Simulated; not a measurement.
## Two runs on C$_{2}$H$_{2}$FSi

System: C$_{2}$H$_{2}$FSi, charge +1.
Method of run 1: RKS PBE-D4/def2-TZVPP.

The geometry comes from this level: PBE0-D4/def2-TZVP. Text and figures count atoms from 1; the logs count them from 0 in places.

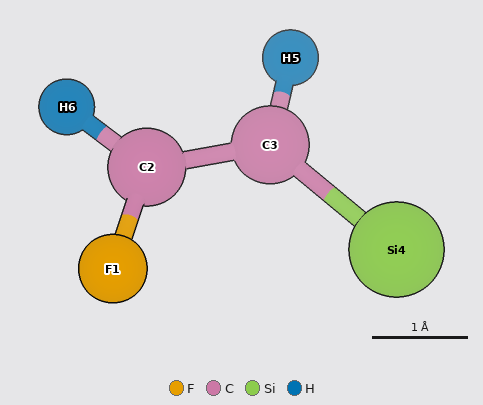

Fig. 1: The input geometry (ball-and-stick view, seen at a tilt; atoms are numbered from 1 in the order of the input). Bond lengths as drawn: C–C 1.35 Å, C–F 1.30 Å, C–H 1.09 Å and C–Si 1.79 Å.

Input, run 1:
```yaml
crystal:
  periodic: [false, false, false]
  atoms:
    - {symbol: F, position_ang: [1.118167, -0.282775, 1.237834]}
    - {symbol: C, position_ang: [0.262400, 0.398495, 0.529578]}
    - {symbol: C, position_ang: [-0.361962, -0.160625, -0.530432]}
    - {symbol: Si, position_ang: [-0.085423, -1.849866, -1.058032]}
    - {symbol: H, position_ang: [-1.063211, 0.478527, -1.069808]}
    - {symbol: H, position_ang: [0.130038, 1.416245, 0.890850]}
basis:
  gaussian: {orbitals: def2-TZVPP}
total_charge: 1
hamiltonian: {xc: pbe, dispersion: d4}
```

Launched with:
```bash
dft run in.yaml --threads 2 --pin off --events-out ev --progress --plain --max-ram 4352MiB
```

Hardware: 2 threads of Intel Xeon, 31 GiB of memory available, shared host.

Output (run 1):
```
Functional definition: PBE
  parameter kappa = 0.804
  parameter beta = 0.06672455060314922
  exchange = pbe_x(kappa = kappa, mu = beta*pi^2/3)
  correlation = pbe_c(beta = beta)
922 factors; their error is unknown
mean field evaluation 1: about -12616.5981 eV, gradient 1.4e2 eV
mean field evaluation 2: about -11439.5220 eV, gradient 4.6e2 eV
mean field evaluation 4: about -12668.8843 eV, gradient 9.7e1 eV
mean field evaluation 8: about -12683.7751 eV, gradient 1.6e0 eV
mean field evaluation 16: about -12683.7532 eV, gradient 1.0e-2 eV
mean field -12683.75319055 eV, -466.1193323962 hartree, gradient 8.0e-5 eV, S^2 0.000000; 0 other end points of the search recorded, 0 dependent functions left out
reference -12683.75322390 eV, -466.1193336215 hartree; 18, 18 occupied and 145, 145 virtual orbitals, 922 factors
Total energy: -12683.85836567 eV, -466.1231975104 hartree
```

For run 2 the input was changed thus:
```diff
-    - {symbol: F, position_ang: [1.118167, -0.282775, 1.237834]}
-    - {symbol: C, position_ang: [0.262400, 0.398495, 0.529578]}
-    - {symbol: C, position_ang: [-0.361962, -0.160625, -0.530432]}
-    - {symbol: Si, position_ang: [-0.085423, -1.849866, -1.058032]}
-    - {symbol: H, position_ang: [-1.063211, 0.478527, -1.069808]}
-    - {symbol: H, position_ang: [0.130038, 1.416245, 0.890850]}
+    - {symbol: F, position_ang: [1.116898, -0.277597, 1.240263]}
+    - {symbol: C, position_ang: [0.261005, 0.400387, 0.529091]}
+    - {symbol: C, position_ang: [-0.360678, -0.162791, -0.530361]}
+    - {symbol: Si, position_ang: [-0.081045, -1.852713, -1.053936]}
+    - {symbol: H, position_ang: [-1.062921, 0.473576, -1.071899]}
+    - {symbol: H, position_ang: [0.126741, 1.419138, 0.886842]}
```

Predict how the results change.

The energy is the same within 0.01 kcal/mol.

Output (run 2):
```
Functional definition: PBE
  parameter kappa = 0.804
  parameter beta = 0.06672455060314922
  exchange = pbe_x(kappa = kappa, mu = beta*pi^2/3)
  correlation = pbe_c(beta = beta)
922 factors; their error is unknown
mean field evaluation 1: about -12616.5953 eV, gradient 1.4e2 eV
mean field evaluation 2: about -11439.3740 eV, gradient 4.6e2 eV
mean field evaluation 4: about -12668.8982 eV, gradient 9.7e1 eV
mean field evaluation 8: about -12683.7753 eV, gradient 1.6e0 eV
mean field evaluation 16: about -12683.7532 eV, gradient 1.0e-2 eV
mean field -12683.75323564 eV, -466.1193340531 hartree, gradient 8.0e-5 eV, S^2 0.000000; 0 other end points of the search recorded, 0 dependent functions left out
reference -12683.75326898 eV, -466.1193352783 hartree; 18, 18 occupied and 145, 145 virtual orbitals, 922 factors
Total energy: -12683.85840583 eV, -466.1231989863 hartree
```

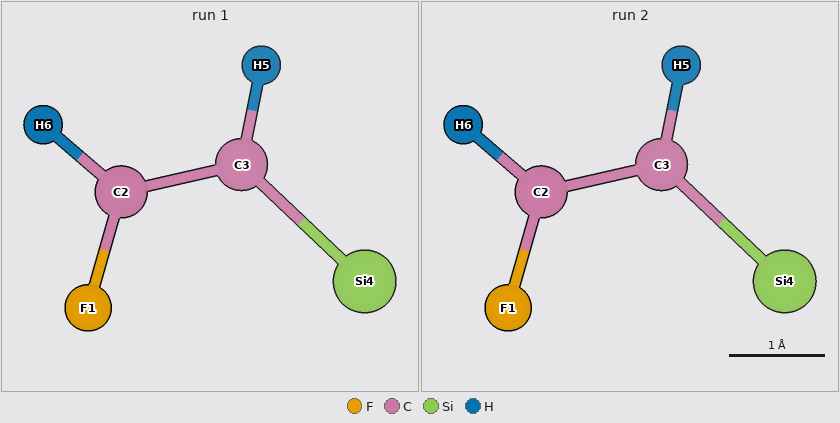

Fig. 2: The two input geometries at one scale (ball-and-stick view, seen at a tilt). The atoms keep their places after the best rigid fit (all moves are under 0.005 Å).

The two runs side by side:

```csv
quantity,run 1,run 2
outcome,converged,converged
total energy (hartree),−466.123198,−466.123199
basis functions,163,163
wall time (shared host),1.1 s,1.2 s
```
